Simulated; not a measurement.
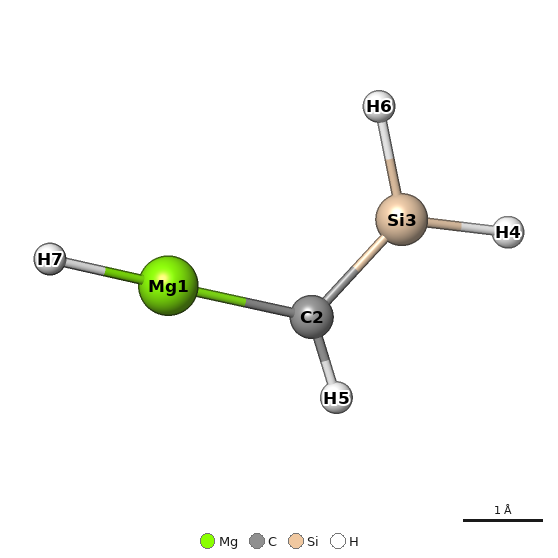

The atoms are numbered. Computed geometry: PBE-D4/def2-SVP optimisation. No frequency run is at hand to confirm it as a minimum.

Give the bond lengths.

```tsv
bond	length (Å)
Mg1–C2	2.067
Mg1–H7	1.709
C2–Si3	1.727
C2–H5	1.109
Si3–H4	1.506
Si3–H6	1.503
```

The run behind this (7 atoms in its input) took 13 s of wall time on 2 threads of Intel Xeon 6975P-C. The host was shared, and the program was a development build.
